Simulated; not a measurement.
## Electronic structure of CO···BF$_{3}$ in real space

```csv
atom,x (Å),y (Å),z (Å)
C,-0.3371,-0.2187,-2.8206
O,-0.2029,-0.1326,-1.7078
F,-0.7727,-0.8411,1.3148
B,0.1341,0.0873,1.1250
F,-0.2194,1.3496,1.0787
F,1.3979,-0.2444,1.0099
```

Geometry: PBE0-D4/def2-TZVP.

These are results of RKS PBE0-D4/def2-TZVPPD, not measurements.

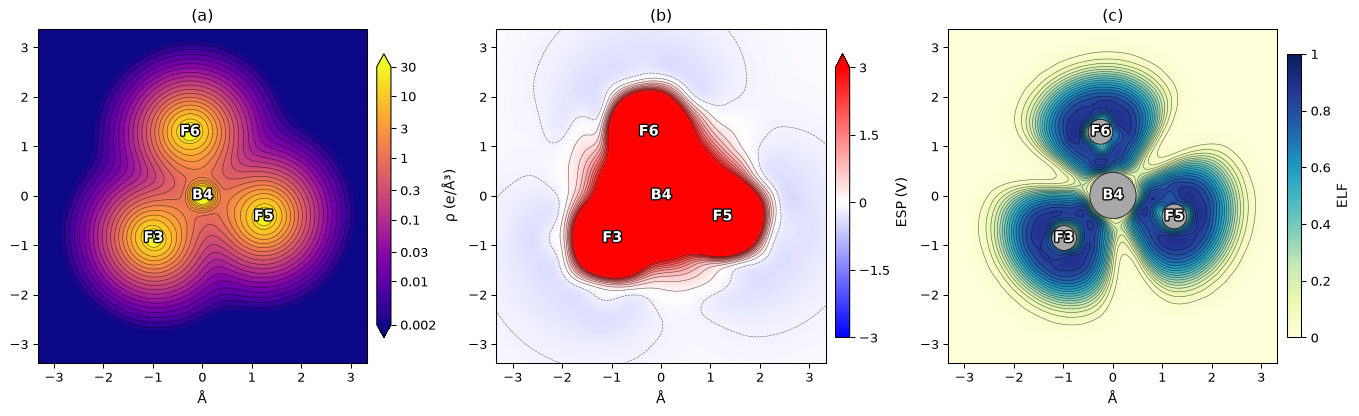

Figure 1. (a) total electron density; (b) molecular electrostatic potential; (c) ELF on the plane of atoms F5, B4 and F6. Grey discs cover the atomic cores in the ELF map.

> Read the bonding off the picture.

- Atoms in the plane: F and B.
- B–F (1.31 Å): the density is about 2.3 e/Å³ at the midpoint; the ELF peaks at about 0.85 between the atoms, as expected for a polar covalent bond.
- The ELF also peaks beside F3, F5 and F6, away from the bonds: lone-pair regions.
- Outside the dense part of the complex the potential is most negative (−0.4 V) near F3, F5 and F6.

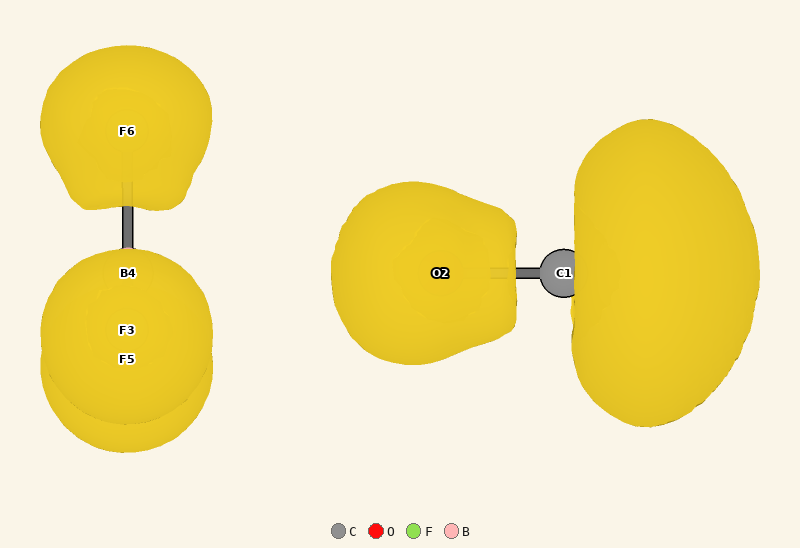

Figure 2. Isosurface of the electron localisation function at 0.75 (yellow), seen from one side. Core shells and regions of very low density are left out.

> What do the ELF domains correspond to?

The surface consists of three regions on F in which the atom's valence shell and bonds are merged, one region on O in which the atom's valence shell and bonds are merged and one lobe on C, pointing away from the bonds (lone pairs). Along the contacts the grid gives the following. B4···O2 (2.86 Å): the ELF dips to about 0 between them. C–O (1.12 Å): the ELF peaks at about 0.85 between the atoms (a multiple bond).

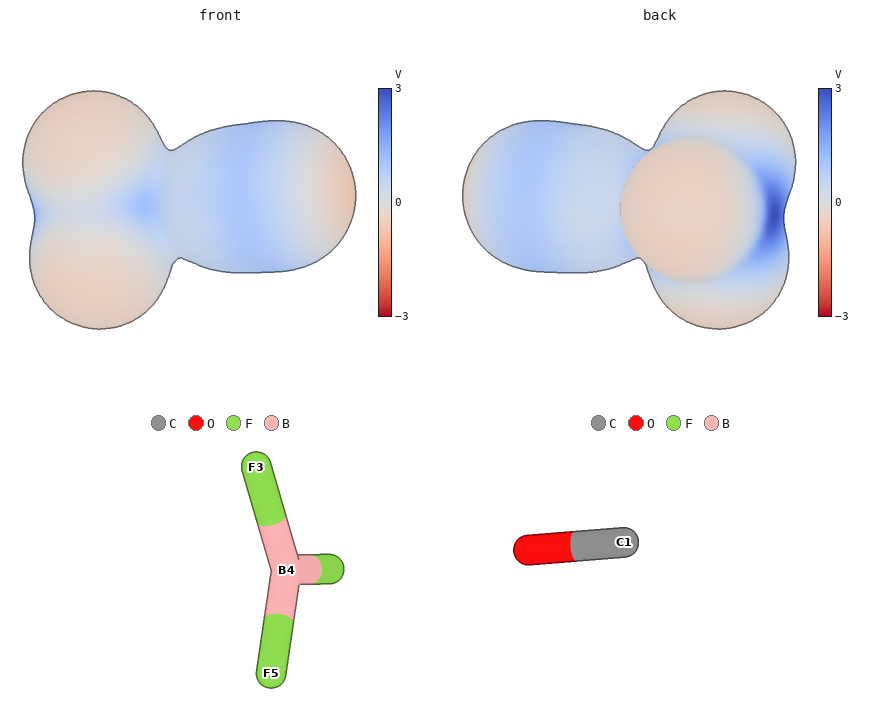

Figure 3. The molecular electrostatic potential painted on the density surface at 0.002 e/bohr³, seen from the front and from behind; red is negative and blue positive. The bare structure is drawn below in the same view.

> Where is the surface potential most negative and most positive?

The most negative region (about −0.5 V, or −12 kcal/mol for a unit charge) lies over C1, the most positive (about +2.7 V, or +62 kcal/mol for a unit charge) over B4.

Timing: the PBE0-D4/def2-TZVPPD run behind this (6 atoms in its input) took 1.6 s of wall time on 4 threads of Intel Xeon Platinum 8488C. Launch command: `dft run in.yaml --threads 4 --pin off --events-out ev --progress --plain --max-ram 9574MiB`. The host was shared, and the program was a development build.
